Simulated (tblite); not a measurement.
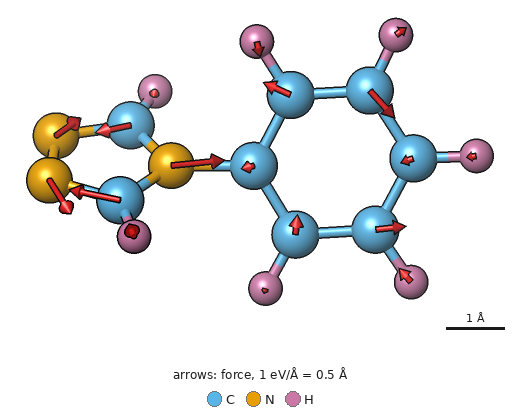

Starting geometry of C₈H₇N₃ with the computed forces as red arrows. Style: ball-and-stick. Shown face on.

These are results of GFN2-xTB geometry optimisation, gas phase (tblite), not measurements. 

Question: Is this structure relaxed? If not, where do the atoms go?

Answer: It isn't relaxed: the largest force vector, on an N atom, is 2.21 eV/Å. The final displacements have little in common with the starting forces (cosine between the two patterns 0.09). The largest moves after the best rigid fit, 0.69 Å, are those of H atoms. By element the largest moves are H 0.69 Å, C 0.37 Å, N 0.28 Å. Among the contacts that change: C–N 1.347 → 1.296 Å, N–N 1.298 → 1.344 Å, C–N 1.325 → 1.296 Å, C–N 1.343 → 1.368 Å. Among the angles between lasting bonds that change: C–N–C 121.9° → 128.5°, C–N–C 108.0° → 102.9°, N–C–N 106.0° → 110.6°. Among other motions, torsion angles change about C–N by about 30°. The energy falls by 6.40 kcal/mol in 82 geometry steps.
